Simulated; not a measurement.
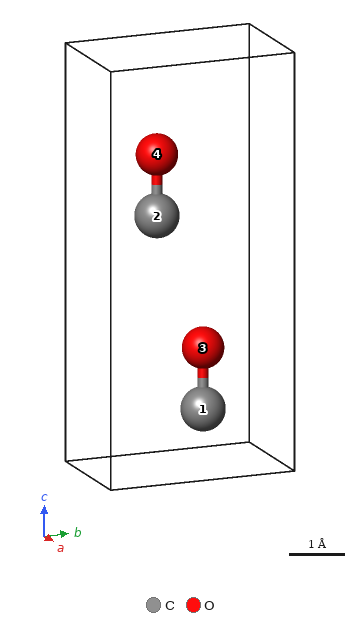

Figure 1. The input geometry (ball-and-stick view of the cell of the calculation, seen slightly off an axis; atoms are numbered from 1 in the order of the input). Near neighbours in the crystal (not all of them lie inside the picture): C has 1 O at 1.13 Å; O has 1 C at 1.13 Å.

# Geometry relaxation of CO

- system: CO (P6₃mc, 4 atoms in the cell)
- method: DFT, PBE, plane waves, PAW, no spin polarisation

The structure was made by swapping elements on the sites of another compound; it need not be a known phase. Figures and captions count atoms from 1; the log counts them from 0 in places.

### Input
```yaml
crystal:
  lattice:
    - [4.46909976, 0.0, 0.0]
    - [-2.23454988, 3.8703539242, 0.0]
    - [0.0, 0.0, 7.7641299121]
  atoms:
    - { symbol: C, position: [0.3333333333, 0.6666666667, 0.1179608376] }
    - { symbol: C, position: [0.6666666667, 0.3333333333, 0.6179608376] }
    - { symbol: O, position: [0.3333333333, 0.6666666667, 0.2641391624] }
    - { symbol: O, position: [0.6666666667, 0.3333333333, 0.7641391624] }
basis:
  ecutwfc: 420
kpoints:
  mp_grid: { grid: [6, 6, 4], shift: [0.5, 0.5, 0.5] }
hamiltonian:
  xc: pbe
scf:
  occupations: { method: gaussian, width: 0.02 }
output:
  forces: true
  eigenvalues: true
  stress: true
relax:
  adjacent_minimum: "off"
  f_tol: 0.01
  max_steps: 80
  cell: { stress_tol: 0.05 }
```

Hardware: 1 thread of Arm Neoverse V1, 112 GiB of memory available, shared host.

Command:
```bash
dft run input.yaml --threads 1 --pin off --max-ram 2560MiB --backend cpu --events-out ev --progress --plain --runs-dir out
```

### Output
```
Warning: crystal.symmetry: narrowed to the stabiliser of the k-point mesh — unitary ops 12 → 4; excluded 8 operations that carry a point of the 6×6×4 mesh (shift [0.5, 0.5, 0.5]) off the mesh (the run samples exactly the mesh kpoints.mp_grid names, as under crystal.symmetry.detect: false, and its converged state has the mesh's symmetry, not the crystal's; ε∞, the Born charges and the force constants of a linear response (`dielectric:` by the response, `phonons.method: dfpt`) are averaged over those of the crystal's operations that the state keeps within a tolerance, where `mesh_tensors`, `unaveraged_element` or `gamma_mean_max_change_ev_ang2` stands beside them; a row that `dielectric.field_direction` solves alone is averaged likewise, with nothing beside; a Γ-centred mesh of equal divisions is mapped onto itself by every operation and keeps the whole group, as does a half-shifted one under kpoints.further_shifts: images)
Engine: dft, aarch64-unknown-linux-gnu
Pseudopotentials: kind: paw
Pseudopotential: C, paw, valence charge 4, recommended cutoff 420 eV (normal), C.paw
Pseudopotential: O, paw, valence charge 6, recommended cutoff 420 eV (normal), O.paw
Functional definition: PBE
  parameter kappa = 0.804
  parameter beta = 0.06672455060314922
  exchange = pbe_x(kappa = kappa, mu = beta*pi^2/3)
  correlation = pbe_c(beta = beta)
Crystal: 4 atoms, lattice volume = 134.296 Å³
Basis set: ecut = 420 eV, 2623 PW (Γ), exchange–correlation on 60×60×108 points (8 copies of the dense FFT grid, shifted against one another)
Bands: 14, of which v1, the nominal top of the filled ones, is band 10 counted from 1 (9 counted from 0)
Symmetry: 4 space group operations
k-points: 24 of 144 (time reversal used)
Non-local potential: C, projectors of the file, l = 0: 2, l = 1: 2, l = 2: 1
Non-local potential: O, projectors of the file, l = 0: 2, l = 1: 2, l = 2: 1
PAW form: soft (Blöchl's): semilocal exchange-correlation on the pseudo side does not see the compensation charge
PAW one-centre angular grid: C, 110 points (default); XC on 64 Gauss nodes
PAW one-centre angular grid: O, 110 points (default); XC on 64 Gauss nodes
Initial density: superposition of atomic densities (neutral atoms: chi_scale 0, normalization atom), corrected by the library's trained network
Initial wavefunctions: pseudopotential atomic-orbital guess
Functional: x = pbe(κ = 0.804, μ = 0.2195149727645171), c = pbe(β = 0.06672455060314922)
SCF iter   1: F=—  HF=-1633.252604 eV  |F-HF|=—  |Δ(HF+E_count)|=         —  Δρ=6.97e-3  dr2=5.12e-2  ethr=1.77e-3  ⟨swp⟩=5.2  Hψ=1861  notcnv=0
preconditioner: auto → Resta (q_TF=auto, 1.986 Å⁻¹)  ε∞=2.8  [insulator: Δε(μ)=6.354 eV  Ē_g=9.574 eV  σ=0.020 eV  W_gap=1.00  n_scr=22 (ndim 8)  ℏωp=12.8 eV  f_vac=0.444  D(μ)=0.00/eV (n_scr^D=0)  ε∞_Penn≈2.8]
SCF iter   2: F=—  HF=-1633.251530 eV  |F-HF|=—  |Δ(HF+E_count)|=   1.07e-3  Δρ=3.76e-3  dr2=1.52e-2  ethr=2.56e-4  ⟨swp⟩=2.0  Hψ=864  notcnv=0
SCF iter   3: F=—  HF=-1633.249806 eV  |F-HF|=—  |Δ(HF+E_count)|=   1.72e-3  Δρ=1.19e-3  dr2=1.32e-3  ethr=7.59e-5  ⟨swp⟩=3.0  Hψ=672  notcnv=0
SCF iter   4: F=—  HF=-1633.251174 eV  |F-HF|=—  |Δ(HF+E_count)|=   1.37e-3  Δρ=1.67e-4  dr2=3.68e-5  ethr=6.59e-6  ⟨swp⟩=3.0  Hψ=610  notcnv=0
SCF iter   5: F=—  HF=-1633.251168 eV  |F-HF|=—  |Δ(HF+E_count)|=   6.56e-6  Δρ=4.68e-5  dr2=4.00e-6  ethr=1.84e-7  ⟨swp⟩=3.0  Hψ=543  notcnv=0
SCF iter   6: F=—  HF=-1633.251171 eV  |F-HF|=—  |Δ(HF+E_count)|=   3.70e-6  Δρ=9.69e-6  dr2=1.68e-7  ethr=2.00e-8  ⟨swp⟩=2.9  Hψ=510  notcnv=0
SCF iter   7: F=-1633.251171 eV  HF=-1633.251171 eV  |F-HF|=8.14e-10  |Δ(HF+E_count)|=   6.76e-8  Δρ=2.35e-6  dr2=5.63e-9  ethr=5.00e-10  ⟨swp⟩=4.8  Hψ=1454  notcnv=0
SCF 1 converged in 7 iterations: F = -1633.251171 eV  dr2 = 5.63e-9
  greatest PAW one-centre occupation: 0.896 electrons in one spin orbital (limit 2), on the O atom at site 3 (counted from 0), in its partial waves of l = 0
relax step   1: F+E_penalty+E_count = -1633.25117144 eV  Δ(F+E_penalty+E_count) = +0.000e0 eV  max|allowed force component| = 7.742e-3 eV/Å  Δτ_max = 0.0000 Å  P = +0.023 GPa  Ω = 134.296 Å³  (7 SCF iters, dr2 threshold 1.00e-7 eV, accepted)
Initial density: handed on by an earlier stage of this run
Initial wavefunctions: pseudopotential atomic-orbital guess (no wavefunctions were taken with the density)
iter 1 solved again at ethr=1.05e-7 eV; its pass at ethr=3.10e-3 eV (dr2=2.09e-5 eV) is discarded
SCF iter   1: F=—  HF=-1633.251218 eV  |F-HF|=—  |Δ(HF+E_count)|=         —  Δρ=2.77e-6  dr2=7.45e-9  ethr=1.05e-7  ⟨swp⟩=4.0  Hψ=2992  notcnv=0
eigensolver tolerance schedule: the retry pair's looser diagonalisation over-reported the residual by 2808.06 of it (diagonalisation noise at 0.10 of the residual, at the tolerance the schedule requests for it); recorded, not acted on — ethr = c·dr2/N_el stays at c = 1.0e-1
preconditioner: auto → Resta (q_TF=auto, 1.986 Å⁻¹)  ε∞=2.8  [insulator: Δε(μ)=6.380 eV  Ē_g=9.625 eV  σ=0.020 eV  W_gap=1.00  n_scr=22 (ndim 8)  ℏωp=12.8 eV  f_vac=0.434  D(μ)=0.00/eV (n_scr^D=0)  ε∞_Penn≈2.8]
SCF iter   2: F=—  HF=-1633.251171 eV  |F-HF|=—  |Δ(HF+E_count)|=   4.70e-5  Δρ=1.99e-6  dr2=4.08e-9  ethr=3.73e-11  ⟨swp⟩=3.0  Hψ=780  notcnv=0
SCF iter   3: F=—  HF=-1633.251171 eV  |F-HF|=—  |Δ(HF+E_count)|=  8.28e-11  Δρ=9.10e-7  dr2=7.40e-10  ethr=2.04e-11  ⟨swp⟩=2.0  Hψ=566  notcnv=0
SCF iter   4: F=—  HF=-1633.251171 eV  |F-HF|=—  |Δ(HF+E_count)|=   1.14e-9  Δρ=5.70e-7  dr2=1.38e-10  ethr=3.70e-12  ⟨swp⟩=2.2  Hψ=488  notcnv=0
SCF iter   5: F=—  HF=-1633.251171 eV  |F-HF|=—  |Δ(HF+E_count)|=  5.37e-11  Δρ=3.01e-7  dr2=4.56e-11  ethr=1.00e-12  ⟨swp⟩=4.0  Hψ=1104  notcnv=0
SCF iter   6: F=-1633.251171 eV  HF=-1633.251171 eV  |F-HF|=2.27e-13  |Δ(HF+E_count)|=  2.25e-11  Δρ=1.81e-8  dr2=3.88e-13  ethr=1.00e-12  ⟨swp⟩=4.0  Hψ=1152  notcnv=0
SCF 2 converged in 6 iterations: F = -1633.251171 eV  dr2 = 3.88e-13
relax step   2: F+E_penalty+E_count = -1633.25117144 eV  Δ(F+E_penalty+E_count) = -2.566e-9 eV  max|allowed force component| = 7.751e-3 eV/Å  Δτ_max = 0.0000 Å  P = +0.023 GPa  Ω = 134.296 Å³  stress off target by 3.73e-2 GPa  SCF on the basis re-selected at this cell (its energy is not comparable with the rows above)  (6 SCF iters)
```

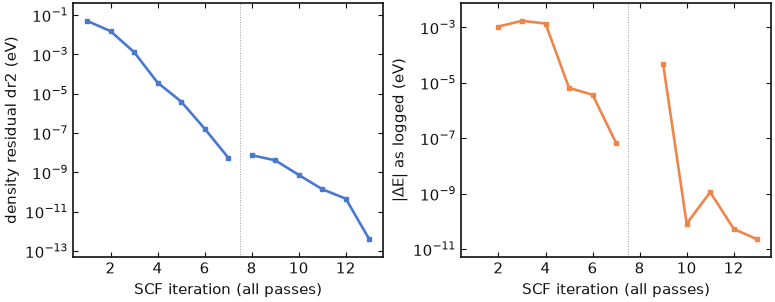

Figure 2. Convergence of the self-consistent field: density residual dr2 and size of the energy change against the SCF iteration. The dotted lines part the SCF passes of the relaxation: geometry steps, rejected trials and re-solves on a re-selected basis. The passes take 7 and 6 iterations.

```
basis re-selected at this cell: Δ(F+E_penalty+E_count) = -2.566e-9 eV, ΔP = -0.000 GPa vs the last step (what re-selecting the basis moved, of the pressure what is left beyond the Pulay correction that the steps carried, after the strain that the cell walked since its last selection, with what the two solves' SCF thresholds leave and, on support functions, any second-order correction that the steps lacked; it is no measure of the basis error at this ecutwfc). This SCF's stress stands 3.73e-2 GPa from its target on what of the cell is left free (relax.cell.stress_tol is 5.00e-2 GPa) and its largest allowed force component is 7.75e-3 eV/Å (relax.f_tol is 1.00e-2 eV/Å): within both
SCF converged after 6 iterations
Free energy (F): -1633.251171 eV
Harris-Foulkes:  -1633.251171 eV  (|F-HF|=2.27e-13)
Internal energy: -1633.251171 eV  (E = F + TS)
E sigma→0 (E₀):  -1633.251171 eV
Fermi energy:    -2.714425 eV
--- Per-component energies (eV) ---
  E_band       = -243.454977
  E_kinetic    = 506.193816
  E_local      = -1792.153211  (includes V_loc(G=0)·N_el)
  E_nonlocal   = 155.683811
  E_hartree    = 632.114183
  E_xc         = -234.382825
  E_vxc        = -294.257742  (∫ρ·V_xc dr)
  E_paw        = -513.302326  (= ΣΔE_a)
  E_vpaw       = -83.154926  (= ΣTr[D̂ρ^β])
  E_aug_tail   = 0.004920  (compensation charges beyond the density's cutoff)
  E_ewald      = -387.409539
  E_smearing   = -0.000000  (= −TS)
  E_closure    = 0.000000  (closes the sum)
  Σ components = -1633.251171   (vs F -1633.251171, Δ=0.00e0)
--- Forces (eV/Å), atoms counted from 1 ---
  atom   1  C     -0.00000220     0.00000127    -0.00775089
  atom   2  C      0.00000220    -0.00000127    -0.00775089
  atom   3  O     -0.00000155     0.00000089     0.00775076
  atom   4  O      0.00000155    -0.00000089     0.00775076
  max |Σ_I F_I| component: 2.68e-7 eV/Å
--- Stress (GPa, compression-positive) ---
        0.036053      -0.002181       0.000000
       -0.002181       0.033535       0.000000
        0.000000       0.000000      -0.000822
  P = ⅓ Tr σ = 0.0229 GPa (0.229 kbar)
--- Band table (eV; the first three rows and the last of 24) ---
  k-point 0: bands = ["-26.2122", "-26.2074", "-11.1932", "-11.0320", "-8.7403", "-8.7289", "-8.7074", "-8.6844", "-6.3342", "-5.9276", "1.0190", "1.0941", "1.2545", "1.3830"]
  k-point 1: bands = ["-26.2108", "-26.2089", "-11.1482", "-11.0815", "-8.7312", "-8.7224", "-8.7098", "-8.6963", "-6.2163", "-6.0480", "1.0795", "1.1404", "1.2186", "1.3018"]
  k-point 2: bands = ["-26.2093", "-26.2060", "-11.1581", "-11.0451", "-8.8069", "-8.7803", "-8.7428", "-8.6970", "-6.1819", "-5.9059", "0.7002", "0.8708", "1.0547", "1.3470"]
  k-point 23: bands = ["-26.2068", "-26.2059", "-11.1111", "-11.0817", "-8.8385", "-8.8218", "-8.7394", "-8.7155", "-6.0335", "-5.9615", "0.5751", "0.6824", "1.0803", "1.2431"]
--- Relaxed structure (1 steps of the walk, 1 accepted, 1 SCFs on fresh bases) ---
  F+E_penalty+E_count = -1633.25117144 eV   max|allowed force component| = 7.751e-3 eV/Å   (the final SCF, on the basis selected at the relaxed cell)
  cell:  # Å, volume = 134.2961 Å³
    - [4.469099759995994, 0.0, 0.0]
    - [-2.234549879997997, 3.8703539242034686, 0.0]
    - [0.0, 0.0, 7.7641299121]
  atoms:
    - { symbol: C, position: [0.33333333333333337, 0.6666666666666667, 0.11796083759999998] }
    - { symbol: C, position: [0.6666666666666667, 0.33333333333333337, 0.6179608376] }
    - { symbol: O, position: [0.33333333333333337, 0.6666666666666667, 0.26413916239999996] }
    - { symbol: O, position: [0.6666666666666667, 0.33333333333333337, 0.7641391624] }
```

### Trajectory as extended XYZ (Å, eV, eV/Å), 2 frames, from step=1 to step=2
```
4
Lattice="4.4691 0.0000 0.0000 -2.2346 3.8704 0.0000 0.0000 0.0000 7.7641" Properties=species:S:1:pos:R:3:forces:R:3 step=1 energy=-1633.25117 pressure_GPa=0.02
C     0.0000    2.5802    0.9159    0.0000   0.0000  -0.0078
C     2.2346    1.2901    4.7979    0.0000   0.0000  -0.0078
O     0.0000    2.5802    2.0508    0.0000   0.0000   0.0077
O     2.2346    1.2901    5.9329    0.0000   0.0000   0.0077
4
Lattice="4.4691 0.0000 0.0000 -2.2346 3.8704 0.0000 0.0000 0.0000 7.7641" Properties=species:S:1:pos:R:3:forces:R:3 step=2 energy=-1633.25117 pressure_GPa=0.02
C     0.0000    2.5802    0.9159    0.0000   0.0000  -0.0078
C     2.2346    1.2901    4.7979    0.0000   0.0000  -0.0078
O     0.0000    2.5802    2.0508    0.0000   0.0000   0.0078
O     2.2346    1.2901    5.9329    0.0000   0.0000   0.0078
```

### Results in brief

| quantity | value |
| --- | --- |
| outcome | converged |
| space group (tolerance 0.01 Å) | P6₃mc (186) |
| electrons treated | 20 |
| free energy | −1633.2512 eV |
| Fermi energy | −2.714 eV |
| gap on the k-point mesh | 6.38 eV |
| pressure | 0.02 GPa |
| final volume | 134.30 Å³ |
| largest force (length of the vector) at the end | 0.008 eV/Å |
| final cell | a = 4.469 Å, b = 4.469 Å, c = 7.764 Å, α = 90.00°, β = 90.00°, γ = 120.00° |
| wall time | 14 s |
| peak memory | 0.33 GiB |

### Remarks

Settings chosen away from the usual ones: kpoints.mp_grid.shift set to [0.5, 0.5, 0.5]. Warnings of the run: the k-point mesh lowers the symmetry that the run can use.
